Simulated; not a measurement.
# The band structure of MoSO

A single layer of MoSO with a hexagonal cell, 2.8 Å from its lowest to its highest nuclei, a = 3.000 Å in the plane. The bands below were calculated with the PBE functional (a plane-wave cutoff of 420 eV and 9 × 9 × 1 k-points). Dots are the computed points. Zero is the top of the valence band.

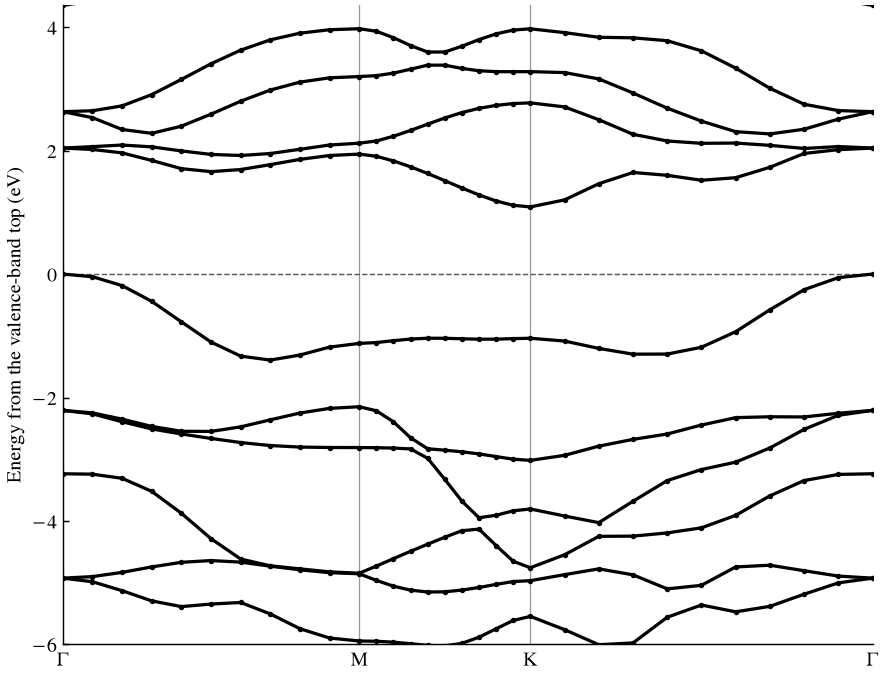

**Where on the path is the highest filled state?** At Γ.

**Where does the lowest empty state lie?** At K.

**Is the gap on this path direct, and how large is it?** Indirect, 1.09 eV; the smallest vertical gap is 2.04 eV.

PBE as a rule gives too small a gap, so the measured one is probably larger. Spin–orbit coupling isn't included.

The run (SCF and bands, PBE, MoSO, 3 atoms, k-mesh 9×9×1, cutoff 420 eV) took 4 s on 4 threads of Arm Neoverse V2, shared host.
